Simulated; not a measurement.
**C3H7F (SMILES CC(C)F): revPBE-D3(BJ)/def2-TZVPD (Coulomb fitting set, nuclear model gaussian)**

Aim: the vertical singlet–triplet gap of C3H7F at revPBE-D3(BJ)/def2-TZVPD (Coulomb fitting set, nuclear model gaussian), from 2 runs. 

The calculation is run with an electronic-structure code.

## Step 1: The system as given

C3H7F: 11 atoms, total charge 0, spin state singlet. SMILES: `CC(C)F`. Geometry: relaxed at PBE0-D4/def2-TZVP.

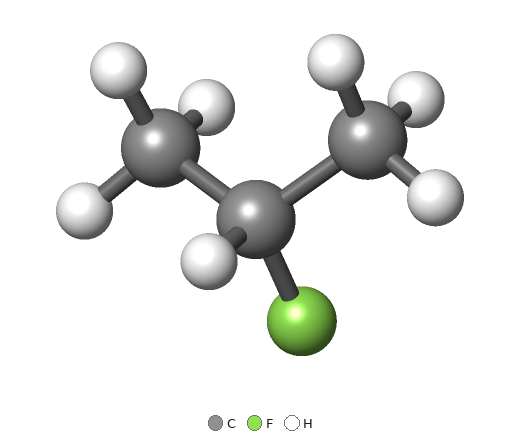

The structure, seen from a chosen angle (carbon grey, fluorine green, hydrogen white).

## Step 2: The energy at revPBE-D3(BJ)/def2-TZVPD (Coulomb fitting set, nuclear model gaussian)

job.yaml

```yaml
crystal:
  periodic: [false, false, false]
  atoms:
    - {symbol: C, position_ang: [-0.234500, 1.045100, -0.703000]}
    - {symbol: C, position_ang: [-0.479600, -0.306600, -0.081300]}
    - {symbol: C, position_ang: [0.626400, -0.766200, 0.834700]}
    - {symbol: F, position_ang: [-0.614100, -1.242400, -1.108400]}
    - {symbol: H, position_ang: [-1.041900, 1.303400, -1.390000]}
    - {symbol: H, position_ang: [-0.180600, 1.814100, 0.071000]}
    - {symbol: H, position_ang: [0.707700, 1.043900, -1.256000]}
    - {symbol: H, position_ang: [-1.436600, -0.307200, 0.453700]}
    - {symbol: H, position_ang: [1.578500, -0.788700, 0.299400]}
    - {symbol: H, position_ang: [0.417300, -1.766700, 1.216600]}
    - {symbol: H, position_ang: [0.722800, -0.085600, 1.683800]}
basis:
  gaussian:
    orbitals: def2-TZVPD
    fitting: {mean_field: x2c-jfit}
    final_grid: {core_spheres: 12, valence_spheres: 10, degree: 35}
    nuclear_model: gaussian
hamiltonian:
  xc: {name: revPBE}
  dispersion: d3bj
  pseudopotentials: {relativity: none}
scf:
  lower_state_search: "off"
output: {orbitals: {seedname: orbitals}}
```

Command:

```console
dft run job.yaml --threads 1 --pin off --max-ram 2610MiB --events-out events.jsonl --progress --plain --runs-dir runs
```

Standard output:

```text
Warning: RAYON_NUM_THREADS=1 ignored (pool sized by the plan → 1); use --threads N
Functional definition: revPBE
  name "revPBE"
  parameter kappa = 1.245
  parameter beta = 0.06672455060314922
  exchange = pbe_x(kappa = kappa, mu = beta*pi^2/3)
  correlation = pbe_c(beta = beta)
these checks for a lower state are left out or cut short: stability, starts, cluster_reference, orbital_swaps, neighbouring_geometries, increment
357 factors; integrals over basis functions are off by at most 9.8e-1 eV
mean field evaluation 1: about -5930.8447 eV, gradient 7.2e1 eV
mean field evaluation 2: about -5914.5056 eV, gradient 1.0e2 eV
mean field evaluation 4: about -5942.7590 eV, gradient 8.2e0 eV
mean field evaluation 8: about -5942.8698 eV, gradient 2.0e-1 eV
mean field evaluation 16: about -5942.8699 eV, gradient 1.3e-5 eV
mean field -5942.86985030 eV, -218.3964387766 hartree, gradient 3.6e-6 eV, S^2 0.000000; 0 other end points of the search recorded, 0 dependent functions left out
reference -5942.86991121 eV, -218.3964410152 hartree; 17, 17 occupied and 197, 197 virtual orbitals, 357 factors
Total energy: -5943.32632578 eV, -218.4132139412 hartree
Checks for a lower state left out: stability, starts, cluster_reference, orbital_swaps, neighbouring_geometries, increment
```

Wall time 2.4 s (1 thread of Arm Neoverse V1, shared host); peak memory 0.19 GiB.

## Step 3: The triplet, same level

Edit job.yaml of step 2 so:

```diff
@@ -1 +1,7 @@
+basis:
+  gaussian:
+    orbitals: def2-TZVPD
+    fitting: {mean_field: x2c-jfit}
+    final_grid: {core_spheres: 12, valence_spheres: 10, degree: 35}
+    nuclear_model: gaussian
 crystal:
@@ -14,8 +20,2 @@
     - {symbol: H, position_ang: [0.722800, -0.085600, 1.683800]}
-basis:
-  gaussian:
-    orbitals: def2-TZVPD
-    fitting: {mean_field: x2c-jfit}
-    final_grid: {core_spheres: 12, valence_spheres: 10, degree: 35}
-    nuclear_model: gaussian
 hamiltonian:
@@ -24,4 +24,7 @@
   pseudopotentials: {relativity: none}
+magnetization:
+  spin_polarized: true
+  initial_magnetization: 2
+output: {orbitals: {seedname: orbitals}}
 scf:
-  lower_state_search: "off"
-output: {orbitals: {seedname: orbitals}}
+  lower_state_search: off
```

Command:

```console
dft run job.yaml --threads 1 --pin off --max-ram 2610MiB --events-out events.jsonl --progress --plain --runs-dir runs
```

Standard output (excerpt; [...] marks lines left out):

```text
Warning: RAYON_NUM_THREADS=1 ignored (pool sized by the plan → 1); use --threads N
[... 2 set-up lines as earlier in the session ...]
[...]
357 factors; integrals over basis functions are off by at most 9.8e-1 eV
[...]
mean field -5935.07663099 eV, -218.1100432494 hartree, gradient 7.3e-6 eV, S^2 2.001505; 0 other end points of the search recorded, 0 dependent functions left out
reference -5935.07669351 eV, -218.1100455470 hartree; 18, 16 occupied and 196, 198 virtual orbitals, 357 factors
Total energy: -5935.53310808 eV, -218.1268184729 hartree
Checks for a lower state left out: stability, starts, cluster_reference, orbital_swaps, neighbouring_geometries, increment
```

It took 6.3 s on 1 thread of Arm Neoverse V1, shared host; peak memory 0.23 GiB.

## Step 4: Outcome

Level: revPBE-D3(BJ)/def2-TZVPD (Coulomb fitting set, nuclear model gaussian).

| quantity | value |
| --- | --- |
| singlet: total energy | -218.41321 Eh |
| singlet: HOMO energy | -7.53 eV |
| singlet: LUMO energy | -0.25 eV |
| singlet: HOMO–LUMO gap | 7.28 eV |
| singlet: dispersion energy | -44.04 kJ/mol |
| triplet: total energy | -218.12682 Eh |
| triplet: HOMO energy (highest over α and β) | -1.47 eV |
| triplet: dispersion energy | -44.04 kJ/mol |
| triplet: ⟨S²⟩ | 2.002 |
| vertical energy of the triplet above the singlet | 7.793 eV |

**Reading.** At this shape the triplet lies 7.79 eV (752 kJ/mol) above the singlet.
